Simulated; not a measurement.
# Gaps and forces of random alloy of the zinc-blende GaP-GaAs line, x = 0.5 (64 atoms) up the ladder of functionals

What does exact exchange change in random alloy of the zinc-blende GaP-GaAs line, x = 0.5 (64 atoms)?

Program: an electronic-structure code. Level of theory: Kohn-Sham DFT, PBE, PAW (set soft_2), plane waves. Results are calculated unless marked as measured.

## Step 1: Set-up

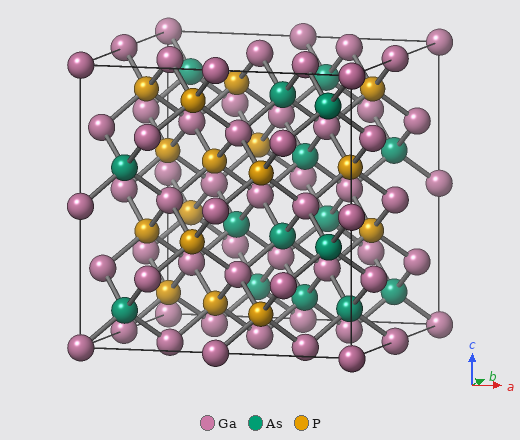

Start, viewed slightly off an axis; gallium pink, arsenic teal, phosphorus orange. Bonds to atoms that aren't drawn are left out. Some periodic images of atoms are drawn too.

The cell holds 64 atoms: 32 Ga, 16 As and 16 P. Its edges and angles: a = 11.260 Å, b = 11.260 Å, c = 11.260 Å, α = 90.0°, β = 90.0°, γ = 90.0°. It derives from GaP (zinc-blende GaP-GaAs) and GaAs, repeated 2×2×2. Zinc-blende GaP-GaAs: 64 atoms, 16 of 32 P sites given to As at random, cell and internal coordinates interpolated linearly between the end members (Vegard's rule); not relaxed, displaced by a Gaussian of 0.02 Å. Lattice constants are starting values near those of PBE.

What the set-up can't give: The host structure and its lattice constant were typed by rule, without a check against the phase diagram. Sampling is at Γ alone, for a cell whose shortest periodic width is 11 Å.

## Step 2: Plane-wave single point

The first run fixes the reference, at a cutoff of 420 eV.

Contents of input.yaml:

```yaml
crystal:
  lattice:
    - [11.26, 0.0, 0.0]
    - [0.0, 11.26, 0.0]
    - [0.0, 0.0, 11.26]
  atoms:
    - { symbol: Ga, position: [0.00289, 0.99891, 0.99906] }
    - { symbol: As, position: [0.12309, 0.12654, 0.12091] }
    - { symbol: Ga, position: [0.0031, 0.24865, 0.25057] }
    - { symbol: P, position: [0.12456, 0.3776, 0.37134] }
    - { symbol: Ga, position: [0.24943, 0.99932, 0.25201] }
    - { symbol: P, position: [0.37305, 0.12469, 0.37344] }
    - { symbol: Ga, position: [0.25007, 0.25104, 0.99805] }
    - { symbol: P, position: [0.37703, 0.3766, 0.12589] }
    - { symbol: Ga, position: [0.0016, 0.99879, 0.49978] }
    - { symbol: As, position: [0.12334, 0.12452, 0.62594] }
    - { symbol: Ga, position: [0.99877, 0.2493, 0.74878] }
    - { symbol: P, position: [0.1235, 0.37381, 0.87498] }
    - { symbol: Ga, position: [0.24802, 0.00042, 0.75295] }
    - { symbol: P, position: [0.37632, 0.12466, 0.87342] }
    - { symbol: Ga, position: [0.24867, 0.25301, 0.50009] }
    - { symbol: P, position: [0.37387, 0.37534, 0.62873] }
    - { symbol: Ga, position: [0.00021, 0.5011, 0.00053] }
    - { symbol: P, position: [0.12437, 0.62297, 0.12438] }
    - { symbol: Ga, position: [0.99963, 0.75104, 0.25149] }
    - { symbol: P, position: [0.12665, 0.87551, 0.37657] }
    - { symbol: Ga, position: [0.24866, 0.50223, 0.25091] }
    - { symbol: As, position: [0.37447, 0.62587, 0.37487] }
    - { symbol: Ga, position: [0.25201, 0.7527, 0.00388] }
    - { symbol: As, position: [0.37252, 0.87243, 0.1241] }
    - { symbol: Ga, position: [0.00028, 0.50156, 0.50056] }
    - { symbol: P, position: [0.12141, 0.62446, 0.62647] }
    - { symbol: Ga, position: [0.00041, 0.75135, 0.74961] }
    - { symbol: As, position: [0.12464, 0.87533, 0.87573] }
    - { symbol: Ga, position: [0.25035, 0.50021, 0.74881] }
    - { symbol: P, position: [0.37567, 0.62522, 0.87701] }
    - { symbol: Ga, position: [0.25213, 0.75033, 0.49933] }
    - { symbol: P, position: [0.37387, 0.87575, 0.62514] }
    - { symbol: Ga, position: [0.49939, 8.0e-05, 0.9989] }
    - { symbol: P, position: [0.62624, 0.12421, 0.12717] }
    - { symbol: Ga, position: [0.50072, 0.25105, 0.24806] }
    - { symbol: As, position: [0.6253, 0.37632, 0.37331] }
    - { symbol: Ga, position: [0.74953, 6.0e-05, 0.24756] }
    - { symbol: As, position: [0.87556, 0.1265, 0.37347] }
    - { symbol: Ga, position: [0.75062, 0.24767, 0.99993] }
    - { symbol: As, position: [0.87213, 0.37699, 0.12573] }
    - { symbol: Ga, position: [0.49996, 0.99862, 0.50226] }
    - { symbol: P, position: [0.62849, 0.1217, 0.6272] }
    - { symbol: Ga, position: [0.50289, 0.2506, 0.74787] }
    - { symbol: As, position: [0.62653, 0.37468, 0.87393] }
    - { symbol: Ga, position: [0.74782, 0.00098, 0.75141] }
    - { symbol: As, position: [0.87389, 0.12592, 0.87297] }
    - { symbol: Ga, position: [0.75142, 0.25008, 0.49967] }
    - { symbol: P, position: [0.87482, 0.37654, 0.62633] }
    - { symbol: Ga, position: [0.50094, 0.50024, 0.00014] }
    - { symbol: As, position: [0.6261, 0.62541, 0.12621] }
    - { symbol: Ga, position: [0.49945, 0.74568, 0.25185] }
    - { symbol: As, position: [0.62888, 0.87578, 0.37482] }
    - { symbol: Ga, position: [0.74976, 0.49979, 0.25003] }
    - { symbol: P, position: [0.87301, 0.62408, 0.37323] }
    - { symbol: Ga, position: [0.75044, 0.74947, 0.00088] }
    - { symbol: As, position: [0.87469, 0.87675, 0.12538] }
    - { symbol: Ga, position: [0.50389, 0.49663, 0.49885] }
    - { symbol: As, position: [0.6266, 0.62949, 0.62456] }
    - { symbol: Ga, position: [0.50008, 0.7496, 0.75236] }
    - { symbol: As, position: [0.62449, 0.87621, 0.87443] }
    - { symbol: Ga, position: [0.74774, 0.50056, 0.75089] }
    - { symbol: P, position: [0.8773, 0.6248, 0.8739] }
    - { symbol: Ga, position: [0.751, 0.75043, 0.5005] }
    - { symbol: As, position: [0.87487, 0.87706, 0.62566] }
kpoints:
  mp_grid: { grid: [1, 1, 1] }
hamiltonian:
  xc: pbe
scf:
  occupations: { method: fixed }
output:
  forces: true
  stress: true
  populations: true
  dos:
    method: { smearing: { sigma: 0.08 } }
    de: 0.1
    projected: { site_lists: { As: [As], Ga: [Ga], P: [P] } }
  eigenvalues: true
  write_density: true
  write_potential: true
  volumetric_format: npy
```

Launch:

```
dft run input.yaml --threads 4 --pin off --max-ram 8192MiB --backend cpu --events-out ev --progress --plain --runs-dir out
```

Numbers of over 12 decimals in the logs are rounded to 6 here.

Output:

```text
Engine: dft, aarch64-unknown-linux-gnu
Pseudopotentials: kind: paw
Pseudopotential: Ga, paw, valence charge 13, recommended cutoff 420 eV (normal), Ga.paw
Pseudopotential: As, paw, valence charge 15, recommended cutoff 420 eV (normal), As.paw
Pseudopotential: P, paw, valence charge 5, recommended cutoff 420 eV (normal), P.paw
[... 5 lines on functional and potentials left out ...]
Crystal: 64 atoms, lattice volume = 1427.628 Å³
Basis set: ecut = 420 eV, 28017 PW (Γ), exchange–correlation on 160×160×160 points (8 copies of the dense FFT grid, shifted against one another)
Bands: 442, of which v1, the nominal top of the filled ones, is band 368 counted from 1 (367 counted from 0)
Symmetry: 1 space group operations
Space group: P1 (ITA 1), of the structure as read, at distance tolerance 1.1e-4 Å
k-points: 1
[... 7 lines on functional and potentials left out ...]
Initial density: superposition of atomic densities (neutral atoms: chi_scale 0, normalization atom), corrected by the library's trained network
Initial wavefunctions: pseudopotential atomic-orbital guess
Functional: x = pbe(κ = 0.804, μ = 0.219515), c = pbe(β = 0.066725)
SCF iter   1: F=—  HF=-210863.727283 eV  |F-HF|=—  |Δ(HF+E_count)|=         —  Δρ=1.83e-3  dr2=3.46e-2  ethr=1.77e-3  ⟨swp⟩=5.0  Hψ=1374  notcnv=0  defer=69
preconditioner: auto → Resta (q_TF=auto, 2.443 Å⁻¹)  ε∞=3.8  [insulator: Δε(μ)=0.787 eV  Ē_g=14.089 eV  n_scr=364 (ndim 8)  ℏωp=23.6 eV  f_vac=0.053  ε∞_Penn≈3.8]
SCF iter   2: F=—  HF=-210863.677458 eV  |F-HF|=—  |Δ(HF+E_count)|=   4.98e-2  Δρ=7.20e-4  dr2=6.97e-3  ethr=4.70e-6  ⟨swp⟩=3.0  Hψ=940  notcnv=0  defer=72
SCF iter   3: F=—  HF=-210863.678415 eV  |F-HF|=—  |Δ(HF+E_count)|=   9.57e-4  Δρ=4.54e-4  dr2=1.54e-3  ethr=9.46e-7  ⟨swp⟩=2.0  Hψ=743  notcnv=0  defer=72
SCF iter   4: F=—  HF=-210863.677284 eV  |F-HF|=—  |Δ(HF+E_count)|=   1.13e-3  Δρ=1.46e-4  dr2=2.28e-4  ethr=2.10e-7  ⟨swp⟩=2.0  Hψ=661  notcnv=0  defer=72
SCF iter   5: F=—  HF=-210863.677391 eV  |F-HF|=—  |Δ(HF+E_count)|=   1.07e-4  Δρ=3.64e-5  dr2=1.79e-5  ethr=3.10e-8  ⟨swp⟩=2.0  Hψ=741  notcnv=0  defer=72
SCF iter   6: F=—  HF=-210863.676539 eV  |F-HF|=—  |Δ(HF+E_count)|=   8.52e-4  Δρ=2.67e-5  dr2=6.25e-6  ethr=2.43e-9  ⟨swp⟩=3.0  Hψ=744  notcnv=0  defer=72
SCF iter   7: F=—  HF=-210863.676542 eV  |F-HF|=—  |Δ(HF+E_count)|=   2.90e-6  Δρ=5.97e-6  dr2=6.03e-7  ethr=8.49e-10  ⟨swp⟩=2.0  Hψ=661  notcnv=0  defer=72
SCF iter   8: F=—  HF=-210863.676543 eV  |F-HF|=—  |Δ(HF+E_count)|=   9.46e-7  Δρ=2.72e-6  dr2=1.30e-7  ethr=1.36e-11  ⟨swp⟩=23.0  Hψ=5125  notcnv=0
SCF iter   9: F=-210863.676543 eV  HF=-210863.676543 eV  |F-HF|=2.07e-9  |Δ(HF+E_count)|=   2.82e-9  Δρ=1.04e-6  dr2=1.10e-8  ethr=1.36e-11  ⟨swp⟩=8.0  Hψ=2725  notcnv=0
SCF 1 converged in 9 iterations: F = -210863.676543 eV  dr2 = 1.10e-8
  greatest PAW one-centre occupation: 0.999 electrons in one spin orbital (limit 2), on the As atom at site 27 (counted from 0), in its partial waves of l = 2
SCF converged after 9 iterations
Free energy (F): -210863.676543 eV
Harris-Foulkes:  -210863.676543 eV  (|F-HF|=2.07e-9)
Internal energy: -210863.676543 eV  (E = F + TS)
E sigma→0 (E₀):  -210863.676543 eV
Fermi energy:    7.221480 eV
--- Per-component energies (eV) ---
  E_band       = -6281.438582
  E_kinetic    = 6468.061615
  E_local      = -105747.157872  (includes V_loc(G=0)·N_el)
  E_nonlocal   = 3421.197071
  E_hartree    = 51639.872546
  E_xc         = -4446.107495
  E_vxc        = -4076.485101  (∫ρ·V_xc dr)
  E_paw        = -102150.248126  (= ΣΔE_a)
  E_vpaw       = -9626.774021  (= ΣTr[D̂ρ^β])
  E_aug_tail   = -0.002730  (compensation charges beyond the density's cutoff)
  E_ewald      = -60049.291553
  E_smearing   = -0.000000  (= −TS)
  E_closure    = -0.000000  (closes the sum)
  Σ components = -210863.676543   (vs F -210863.676543, Δ=0.00e0)
--- Forces (eV/Å), atoms counted from 1 ---
  atom   1  Ga    -0.55314040     0.18788949    -0.07389601
  atom   2  As     0.49615234    -0.17700074     0.42967206
  atom   3  Ga    -0.04913123     0.67322373     0.05809376
  atom   4  P      0.06866366    -0.09886646     0.43635780
  atom   5  Ga    -0.12649098     0.15438177     0.24926236
  atom   6  P      0.27183084     0.18115120     0.26351389
  atom   7  Ga     0.51721827     0.37596965    -0.28523029
  atom   8  P     -0.28888131    -0.05984792    -0.15845201
  atom   9  Ga     0.11408809    -0.16391010    -0.39802114
  atom  10  As     0.28336582     0.14290066    -0.17504561
  atom  11  Ga    -0.01202412     0.85731757     0.04864988
  atom  12  P      0.12795021     0.20526542    -0.11321240
  atom  13  Ga     0.85940946     0.06219219    -0.25911574
  atom  14  P     -0.00277014     0.18715843     0.06650740
[...]
atom  63  Ga     0.57869001    -0.20943539    -0.46661147
  atom  64  As     0.00369949    -0.13617511    -0.02226493
  max |Σ_I F_I| component: 2.83e-6 eV/Å
--- Stress (GPa, compression-positive) ---
        0.185889       0.121315      -0.176979
        0.121315       0.200278       0.147798
       -0.176979       0.147798       0.212072
  P = ⅓ Tr σ = 0.1994 GPa (1.994 kbar)
--- Band table (eV) ---
  k-point 0: bands = ["-27.8598", "-27.8547", "-27.8523", "-27.8447", [... 426 levels ...], "12.6561", "12.6796", "12.6994", "12.7088", "12.7237", "12.7327", "12.7352", "12.7540", "12.7570", "12.7691", "12.7772", "12.7850"]
--- Löwdin populations: 64 sites ---
  site symbol       q [e]
     0     Ga     12.9223
     1     As     15.0319
     2     Ga     12.9179
[...]
63     As     15.0369
  spilling = 0.001866 (of n_electrons = 736.000000)
```

Elapsed: 28 s, on 4 threads of Arm Neoverse V2, shared host; peak memory 2 GiB; 1.8 min of CPU time.

Read from the output:

```
free energy                                      : -210863.6765 eV
free energy per atom                             : -3294.7449 eV/atom
SCF cycles                                       : 9
pressure                                         : 0.1994 GPa
r.m.s. force component                           : 0.3445 eV/Å
longest force                                    : 1.418 eV/Å
Fermi energy                                     : 7.221 eV
gap (highest filled to lowest empty level) : 0.7787 eV
spilling of the projection                       : 0.001866
```

The r.m.s. force component of 0.34 eV/Å and the pressure of 0.20 GPa set the scale for the differences below.

(Continued in part 2 of 3.)

[Logs are printed without paths, hosts, clocks, repeated set-up lines and the standing remarks that a program may print on its own settings, such as how far it seeks lower states.]

[Hosts, paths, dates, database ids (printed as entryN), source tags and the programs' standing remarks are cut or masked in the printed files.]
